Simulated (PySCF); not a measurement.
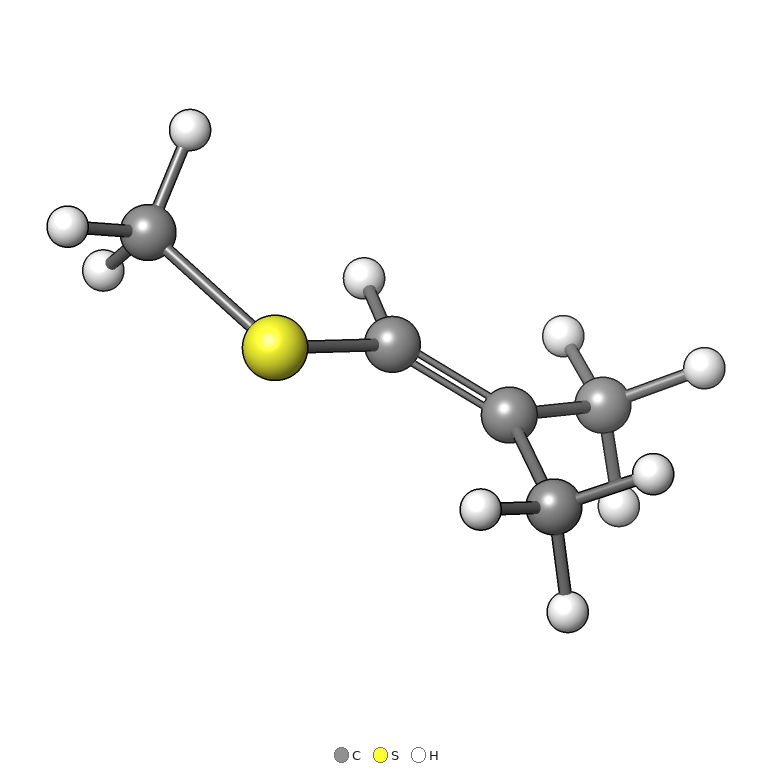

Computed geometry: PBE0-D3(BJ)/def2-SVP optimisation. No frequency run is at hand to confirm it as a minimum. Program: PySCF 2.14.0.

Compare HOMO–LUMO gap (eV), dipole (D), HOMO energy (eV) at these levels: B97-2/pcSseg-1; BHandHLYP/pcSseg-1; CAM-B3LYP/pcSseg-1; LC-wPBE/pcSseg-1; WP04/pcSseg-1; ωB97X-D/pcSseg-1.

```tsv
level	HOMO–LUMO gap (eV)	dipole (D)	HOMO energy (eV)
B97-2/pcSseg-1	5.93	1.24	−5.47
BHandHLYP/pcSseg-1	8.20	1.27	−6.61
CAM-B3LYP/pcSseg-1	8.55	1.24	−6.92
LC-wPBE/pcSseg-1	10.96	1.35	−8.25
WP04/pcSseg-1	5.32	1.17	−6.86
ωB97X-D/pcSseg-1	9.75	1.30	−7.48
```

Run times: 6 timed runs behind this (inputs of 16 atoms) took 18 to 33 s of wall time each (median 22 s), on one thread (processor not recorded).
